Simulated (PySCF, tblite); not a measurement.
**C₄H₁₀GeN₂: geometry, infrared bands and NMR shifts**

What infrared bands and NMR shifts should C₄H₁₀GeN₂ (`CCC[NH][GeH2][C]#N`) show?

The runs use tblite 0.8.0 and PySCF 2.14.0, with density-fitted response routines of our own; the level of theory stands in each step. All values are computed, except where a source is named. Atoms count from 0, in the outputs and in this text.

**1. Starting geometry**

17 atoms, charge 0, multiplicity 1; geometry from: force field or distance geometry start.

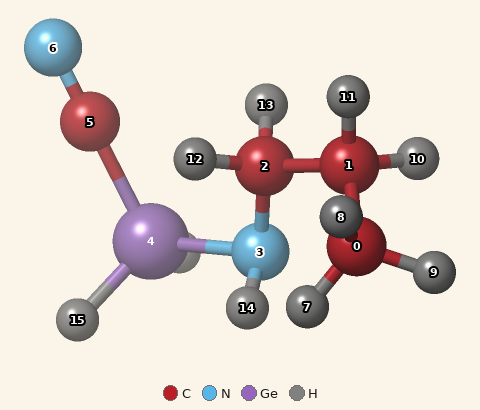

The starting geometry (carbon red, nitrogen blue, germanium purple, hydrogen grey), atoms numbered.

**2. Geometry optimisation with GFN2-xTB**

Job settings and geometry (Å):

```
{"job": {"kind": "relax", "xc": "GFN2-xTB", "basis": "xTB"}, "charge": 0, "multiplicity": 1}
C     -2.332900    -0.162000    -0.666000
C     -1.567500     0.427800     0.453600
C     -0.069700     0.386800     0.336500
N      0.456500    -0.958900     0.197700
Ge     2.326500    -0.831300     0.060300
C      2.870400     0.965600     0.261400
N      3.193400     2.076900     0.386200
H     -1.748500    -0.741700    -1.394200
H     -2.826700     0.687100    -1.214400
H     -3.150700    -0.814400    -0.212600
H     -1.869600    -0.049000     1.437000
H     -1.894600     1.493400     0.571700
H      0.303400     0.997300    -0.512600
H      0.437300     0.793600     1.243700
H      0.099900    -1.282200    -0.738300
H      2.761100    -1.272000    -1.358500
H      3.004500    -1.705000     1.138700
```

On the command line:

```bash
$ OMP_NUM_THREADS=1 python probes_run.py task.json out
```

The driver reads the jobs from task.json and runs them one after another.

The program printed:

```text
step      E/eV     max force
  0    -580.97880    2.807
  1    -581.03823    8.361
  2    -581.19816    2.397
  3    -581.29686    1.052
  4    -581.32507    0.452
  5    -581.36519    1.194
  6    -581.39240    0.955
  7    -581.41604    0.368
  8    -581.43194    0.321
  9    -581.44334    0.500
 10    -581.45326    0.369
 11    -581.46158    0.282
 12    -581.46945    0.279
 13    -581.47885    0.326
 14    -581.48943    0.406
 15    -581.50022    0.390
 16    -581.50965    0.214
 17    -581.51657    0.204
 18    -581.52236    0.233
 19    -581.52867    0.274
 20    -581.53475    0.192
 21    -581.54103    0.212
 22    -581.54915    0.256
 23    -581.55937    0.419
 24    -581.56862    0.423
 25    -581.57603    0.363
 26    -581.58155    0.213
 27    -581.58854    0.267
 28    -581.59390    0.329
 29    -581.60084    0.250
 30    -581.60509    0.219
 31    -581.60870    0.137
 32    -581.61132    0.188
 33    -581.61352    0.158
 34    -581.61508    0.097
 35    -581.61645    0.092
 36    -581.61826    0.142
 37    -581.62102    0.153
 38    -581.62318    0.110
 39    -581.62587    0.127
 40    -581.62929    0.188
 41    -581.63329    0.205
 42    -581.63635    0.135
 43    -581.63827    0.115
 44    -581.63979    0.092
 45    -581.64136    0.145
 46    -581.64318    0.147
 47    -581.64487    0.087
 48    -581.64604    0.080
 49    -581.64686    0.080
 50    -581.64764    0.090
 51    -581.64840    0.086
 52    -581.64914    0.083
 53    -581.64993    0.077
 54    -581.65065    0.073
 55    -581.65164    0.094
 56    -581.65254    0.090
 57    -581.65320    0.062
 58    -581.65357    0.045
 59    -581.65393    0.050
 60    -581.65444    0.066
 61    -581.65515    0.076
 62    -581.65598    0.074
 63    -581.65680    0.072
 64    -581.65764    0.073
 65    -581.65869    0.085
 66    -581.66008    0.116
 67    -581.66170    0.109
 68    -581.66325    0.102
 69    -581.66368    0.191
 70    -581.66519    0.084
 71    -581.66615    0.071
 72    -581.66780    0.062
 73    -581.66913    0.087
 74    -581.67010    0.099
 75    -581.67109    0.079
 76    -581.67201    0.050
 77    -581.67257    0.060
 78    -581.67292    0.056
 79    -581.67324    0.040
 80    -581.67356    0.050
 81    -581.67386    0.072
 82    -581.67411    0.062
 83    -581.67431    0.032
 84    -581.67450    0.038
 85    -581.67480    0.076
 86    -581.67539    0.092
 87    -581.67607    0.109
 88    -581.67683    0.096
 89    -581.67761    0.098
 90    -581.67857    0.126
 91    -581.67965    0.120
 92    -581.68071    0.150
 93    -581.68249    0.204
 94    -581.68519    0.233
 95    -581.68883    0.199
 96    -581.69247    0.192
 97    -581.69599    0.355
 98    -581.70042    0.370
 99    -581.70351    0.272
100    -581.70870    0.406
101    -581.71635    0.564
102    -581.72623    0.391
103    -581.73875    0.510
104    -581.74775    0.496
105    -581.75563    0.337
106    -581.76336    0.472
107    -581.76773    0.595
108    -581.77478    0.146
109    -581.77908    0.285
110    -581.78503    0.462
111    -581.78856    0.254
112    -581.79141    0.147
113    -581.79386    0.136
114    -581.79536    0.102
115    -581.79610    0.103
116    -581.79691    0.095
117    -581.79768    0.079
118    -581.79840    0.131
119    -581.79914    0.065
120    -581.79966    0.054
121    -581.79992    0.042
122    -581.80011    0.074
123    -581.80025    0.027
124    -581.80048    0.037
125    -581.80069    0.052
126    -581.80100    0.046
127    -581.80122    0.032
128    -581.80140    0.031
129    -581.80155    0.044
130    -581.80173    0.044
131    -581.80195    0.045
132    -581.80220    0.037
133    -581.80250    0.036
134    -581.80289    0.043
135    -581.80335    0.049
136    -581.80380    0.052
137    -581.80423    0.051
138    -581.80473    0.049
139    -581.80540    0.056
140    -581.80631    0.069
141    -581.80747    0.088
142    -581.80901    0.134
143    -581.81101    0.139
144    -581.81298    0.315
145    -581.81250    0.447
146    -581.81552    0.265
147    -581.81632    0.154
148    -581.81738    0.144
149    -581.81841    0.094
150    -581.81933    0.059
151    -581.82001    0.118
152    -581.82036    0.089
153    -581.82087    0.051
154    -581.82147    0.046
155    -581.82221    0.051
156    -581.82282    0.064
157    -581.82338    0.047
158    -581.82373    0.034
159    -581.82393    0.036
160    -581.82406    0.026
161    -581.82419    0.029
162    -581.82431    0.028
163    -581.82441    0.021
164    -581.82449    0.016
165    -581.82454    0.018
166    -581.82457    0.023
167    -581.82460    0.029
168    -581.82463    0.024
169    -581.82465    0.022
170    -581.82466    0.014
171    -581.82467    0.008
```

Along the way: (not every step is listed)

```
step  energy from step 0 (eV)  largest force (eV/Å)
   0                   0.0000                2.8069
   1                  -0.0594                8.3612
   2                  -0.2194                2.3973
   3                  -0.3181                1.0522
   4                  -0.3463                0.4523
   5                  -0.3864                1.1937
   6                  -0.4136                0.9551
   7                  -0.4372                0.3677
   8                  -0.4531                0.3214
  23                  -0.5806                0.4186
  38                  -0.6444                0.1102
  53                  -0.6711                0.0767
  68                  -0.6844                0.1016
  83                  -0.6955                0.0318
  98                  -0.7216                0.3704
 113                  -0.8151                0.1364
 128                  -0.8226                0.0308
 143                  -0.8322                0.1394
 158                  -0.8449                0.0337
 166                  -0.8458                0.0227
 167                  -0.8458                0.0287
 168                  -0.8458                0.0236
 169                  -0.8459                0.0219
 170                  -0.8459                0.0142
 171                  -0.8459                0.0082
```

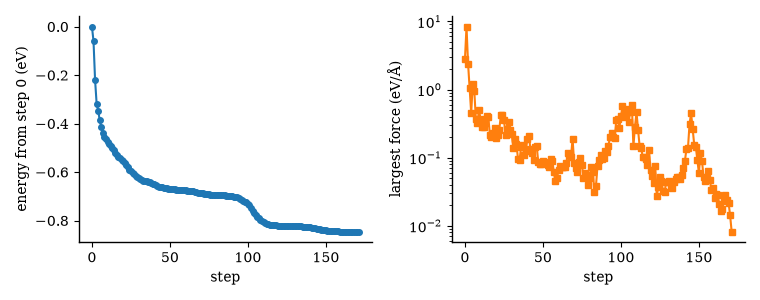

Energy and force, step by step.

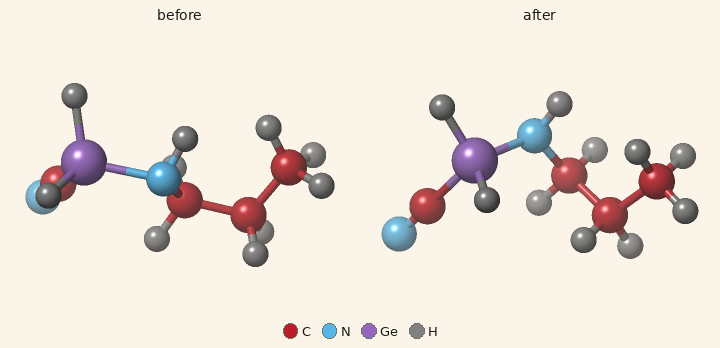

The geometry before (left) and after (right).

Distances of close pairs at the start and the end, largest changes first:

```
   bond  before (Å)  after (Å)  change (Å)
 N3–Ge4       1.879      1.806      -0.073
  C0–H9       1.140      1.087      -0.053
Ge4–H15       1.548      1.498      -0.050
  C0–C1       1.479      1.523      +0.044
 N3–H14       1.053      1.011      -0.041
 C1–H10       1.134      1.095      -0.039
  C0–H8       1.125      1.088      -0.037
 Ge4–C5       1.888      1.918      +0.030
```

The next job starts from the end point, and lists it.

**3. Infrared spectrum with GFN2-xTB**

Job settings and geometry (Å):

```
{"job": {"kind": "ir", "xc": "GFN2-xTB", "basis": "xTB"}, "charge": 0, "multiplicity": 1}
C     -2.217675    -0.529959    -0.212810
C     -1.252255     0.377110     0.539261
C     -0.182152     0.987904    -0.370228
N      0.725743     0.025458    -0.971357
Ge     1.981081    -0.845268    -0.007526
C      2.926935     0.540301     0.921443
N      3.488607     1.359314     1.490832
H     -1.692951    -1.376787    -0.653024
H     -2.716170     0.020434    -1.008270
H     -2.975907    -0.918631     0.462472
H     -0.751850    -0.193365     1.328960
H     -1.805906     1.190680     1.011585
H     -0.663449     1.556048    -1.172791
H      0.427075     1.681081     0.218670
H      0.255387    -0.529011    -1.673994
H      2.894213    -1.514660    -0.988279
H      1.552275    -1.818618     1.075144
```

The program printed:

```text
mode    cm-1     km/mol
  1      26.5      0.87
  2      49.8      2.46
  3      98.1      2.60
  4     127.3      1.22
  5     212.4      3.23
  6     246.7      2.92
  7     256.4      6.21
  8     330.5      2.05
  9     357.4      5.89
 10     444.7     68.04
 11     473.0     21.56
 12     497.5     34.25
 13     508.2    131.84
 14     608.1     10.77
 15     634.1     18.26
 16     686.2    288.07
 17     808.9    107.92
 18     818.1     95.55
 19     903.9      4.92
 20     921.0      3.66
 21    1030.0     30.76
 22    1091.9      7.88
 23    1117.4      2.09
 24    1133.7     50.58
 25    1204.8     12.14
 26    1250.4      4.84
 27    1313.3      2.25
 28    1340.5      1.44
 29    1355.0     31.64
 30    1414.0      2.89
 31    1473.9      1.64
 32    1478.9      0.59
 33    1501.5      2.48
 34    1507.3      2.28
 35    1853.0    356.29
 36    2015.8    373.96
 37    2342.4     27.54
 38    2931.1      1.31
 39    2942.9     83.11
 40    2944.4     62.91
 41    2984.0     27.19
 42    3014.2     58.65
 43    3029.9     41.34
 44    3042.1     31.43
 45    3398.7      3.18
```

The strongest bands and the atoms that carry them (share of the mass-weighted mode):

```
cm⁻¹  km/mol                                  atoms
 445    68.0   H14 17 %, H16 16 %, C1 14 %, C2 11 %
 508   131.8                      N3 39 %, H15 11 %
 686   288.1                     H16 51 %, H15 39 %
 809   107.9                     H15 35 %, H16 31 %
 818    95.5  H15 17 %, H11 16 %, H16 16 %, H7 13 %
1853   356.3                               H16 97 %
2016   374.0                               H15 97 %
2943    83.1                     H13 42 %, H10 40 %
```

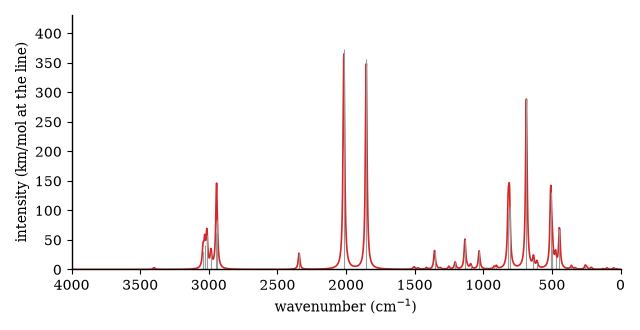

The infrared spectrum from these modes, unscaled. Lines are broadened to a width of 14 cm⁻¹ (Lorentzian).

**4. Nuclear shieldings: PBE0/pcSseg-1**

The job, as its differences from that of step 3:

```diff
@@ -1,2 +1,2 @@
-{"job": {"kind": "ir", "xc": "GFN2-xTB", "basis": "xTB"}, "charge": 0, "multiplicity": 1}
+{"job": {"kind": "nmr", "xc": "PBE0", "basis": "pcSseg-1"}, "charge": 0, "multiplicity": 1}
 C     -2.217675    -0.529959    -0.212810
```

Level: GIAO PBE0/pcSseg-1 NMR shielding, non-relativistic, gas phase.

The program printed:

```text
coarse grid: 63096 points
cycle   1  E = -2343.9887497929  dE = -2.976e-02  |g| = 1.007e+00  |ddm| = 3.732e+00
cycle   2  E = -2343.8192879686  dE =  1.695e-01  |g| = 1.321e+00  |ddm| = 1.330e+00
cycle   3  E = -2344.0697169735  dE = -2.504e-01  |g| = 3.918e-01  |ddm| = 9.573e-01
cycle   4  E = -2344.1008310469  dE = -3.111e-02  |g| = 9.706e-02  |ddm| = 2.378e-01
cycle   5  E = -2344.1023673299  dE = -1.536e-03  |g| = 3.223e-02  |ddm| = 7.549e-02
cycle   6  E = -2344.1025898047  dE = -2.225e-04  |g| = 5.554e-03  |ddm| = 3.059e-02
cycle   7  E = -2344.1025954821  dE = -5.677e-06  |g| = 1.125e-03  |ddm| = 5.425e-03
final grid: 133576 points
cycle   8  E = -2344.1025893292  dE = -1.071e-07  |g| = 1.138e-03  |ddm| = 2.737e-03
cycle   9  E = -2344.1025891794  dE =  1.498e-07  |g| = 1.412e-03  |ddm| = 1.908e-03
cycle  10  E = -2344.1025896064  dE = -4.270e-07  |g| = 3.363e-04  |ddm| = 1.036e-03
cycle  11  E = -2344.1025896305  dE = -2.414e-08  |g| = 6.561e-05  |ddm| = 2.150e-04
cycle  12  E = -2344.1025896314  dE = -9.213e-10  |g| = 1.057e-05  |ddm| = 5.146e-05
converged SCF energy = -2344.1025896314

GIAO shielding tensors (ppm)
atom      isotropic    diamagn.    paramagn.     s11        s22        s33       span
  0 C      175.022     248.101     -73.078    159.498    176.982    188.586     29.088
  1 C      157.724     250.393     -92.669    149.875    153.980    169.317     19.442
  2 C      136.900     245.724    -108.824    114.457    141.392    154.851     40.394
  3 N      245.422     326.300     -80.878    211.170    254.051    271.044     59.874
  4 Ge    1470.753    2755.246   -1284.493   1362.668   1419.541   1630.049    267.380
  5 C       65.502     263.460    -197.959    -48.969    -45.242    290.716    339.684
  6 N      -95.380     337.645    -433.024   -309.548   -283.807    307.216    616.764
  7 H       30.602      31.781      -1.179     25.514     31.293     35.000      9.486
  8 H       31.169      29.986       1.183     27.075     28.324     38.107     11.032
  9 H       30.497      28.875       1.622     25.864     27.589     38.037     12.172
 10 H       30.275      33.451      -3.176     25.710     30.676     34.439      8.729
 11 H       30.265      31.795      -1.531     24.959     28.852     36.983     12.024
 12 H       28.858      31.370      -2.513     23.240     27.911     35.422     12.182
 13 H       28.247      32.948      -4.701     22.763     29.029     32.949     10.185
 14 H       31.221      34.660      -3.439     22.258     29.280     42.125     19.867
 15 H       26.999      27.041      -0.042     20.437     21.549     39.009     18.572
 16 H       26.345      28.324      -1.979     19.403     21.966     37.666     18.264
```

Run time: 53 s. Hardware: 1 thread of Arm Neoverse N1, shared host; peak memory 0.99 GiB.

The references, computed at this level on geometries of the same kind, shield at (ppm): 1H TMS 31.72, 13C TMS 186.9, 15N NH3 267.7, 73Ge GeMe4 1331. Their shielding less the atom's gives the shift. The references are single molecules in the gas phase, so shifts against H2O, NH3, PH3, H3PO4 or CFCl3 are not on the usual liquid scales and can be off by tens of ppm. Atoms listed in one row are averaged.

```
     atoms                             environment  σ (ppm)  δ (ppm)
        C5                          nitrile carbon     65.5    121.4
        C2                     sp3 CH2 bonded to N    136.9     50.0
        C1                                 sp3 CH2    157.7     29.2
        C0                           methyl carbon    175.0     11.9
  H15, H16  hydrogen on a germanium bonded to C, N    26.67     5.05
  H12, H13      hydrogen on an sp3 CH2 bonded to N    28.55     3.16
  H10, H11                  hydrogen on an sp3 CH2    30.27     1.45
H7, H8, H9             hydrogen on a methyl carbon    30.76     0.96
       H14  hydrogen on a nitrogen bonded to C, Ge    31.22     0.50
        N6                        nitrile nitrogen    -95.4    363.1
        N3             nitrogen bonded to C, Ge, H    245.4     22.3
       Ge4           germanium bonded to C, N, 2 H     1471     -140
```

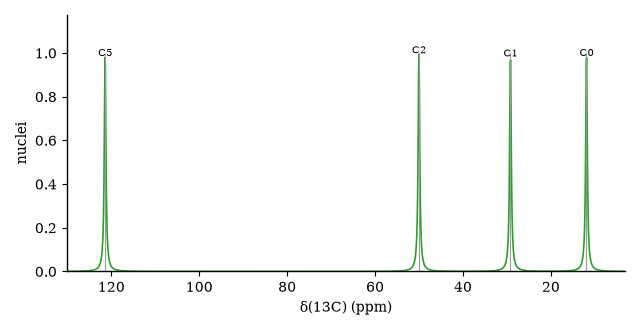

13C lines at the computed shifts, without couplings. Lines are broadened to a width of 0.44 ppm (Lorentzian).

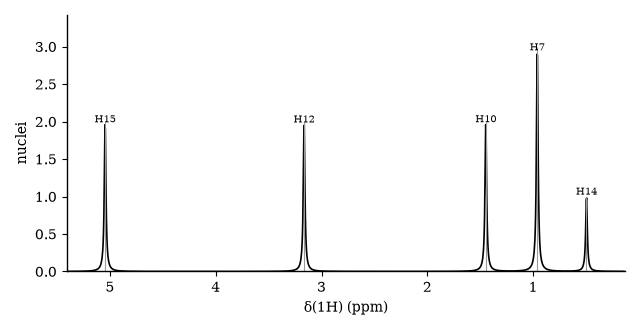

1H lines at the computed shifts, without couplings. Lines are broadened to a width of 0.02 ppm (Lorentzian).

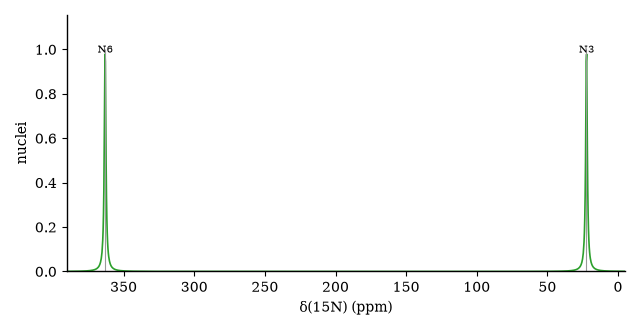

15N lines at the computed shifts, without couplings. Lines are broadened to a width of 1 ppm (Lorentzian).

The run also stored atomic charges by several schemes (e):

```
atoms  Mulliken    IAO  Hirshfeld  ESP fit
   C0     -0.29  -0.42      -0.12    -0.34
   C1     -0.28  -0.26      -0.07     0.26
   C2     -0.02  -0.14      -0.03    -0.17
   N3     -0.72  -0.63      -0.24    -0.67
  Ge4      0.69   0.77       0.43     0.40
   C5     -0.19  -0.14      -0.03     0.21
   N6     -0.23  -0.20      -0.21    -0.40
```

Mulliken charges:

C0 -0.29; C1 -0.28; C2 -0.02; N3 -0.72; Ge4 0.69; C5 -0.19; N6 -0.23; H7 0.10; H8 0.11; H9 0.12; H10 0.13; H11 0.12; H12 0.12; H13 0.14; H14 0.20; H15 0.02; H16 0.00

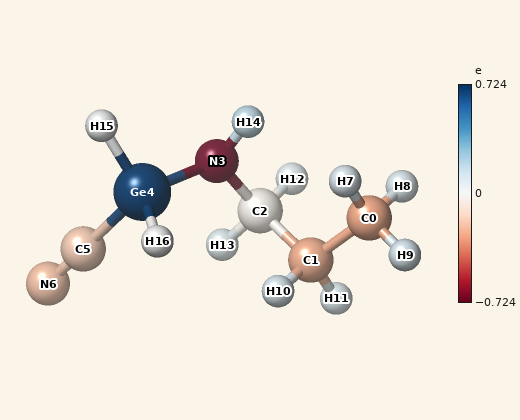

Mulliken charges, as colours on the atoms.

Mayer bond orders: C0–C1 1.05, C1–C2 1.03, C2–N3 0.95, N3–Ge4 0.95, Ge4–C5 0.76, C5–N6 2.96.

**5. What came out**

```
                                                              quantity                             value
                             strongest single infrared mode (GFN2-xTB)             2016 cm⁻¹, 374 km/mol
                                          zero-point energy (GFN2-xTB)                     82.5 kcal/mol
                                13C shifts against TMS (PBE0/pcSseg-1)       121.4, 50.0, 29.2, 11.9 ppm
1H shifts against TMS (PBE0/pcSseg-1, means over atoms taken as alike)  5.05, 3.16, 1.45, 0.96, 0.50 ppm
                                15N shifts against NH3 (PBE0/pcSseg-1)                   363.1, 22.3 ppm
                             73Ge shifts against GeMe4 (PBE0/pcSseg-1)                          -140 ppm
```

What this shows: Relaxing lowered the energy by 0.846 eV in 171 steps; the close pair that moved most is N3–Ge4, from 1.879 to 1.806 Å. All 45 modes are real, so the xTB geometry is a minimum. The strongest single mode, at 2016 cm⁻¹, moves mainly H15. Unscaled tight-binding wavenumbers are off by several per cent, some by more. Its intensities can rank the bands wrongly. C5 (nitrile carbon) lies farthest downfield among carbon, at 121.4 ppm; this is the usual window of a C≡N carbon, which has no attached hydrogen. At PBE0/pcSseg-1: Shielding is most anisotropic at N6 (span 617 ppm, paramagnetic term -433 ppm). Spin-orbit coupling is left out, which matters for shieldings and couplings at and beside the heavy atoms.
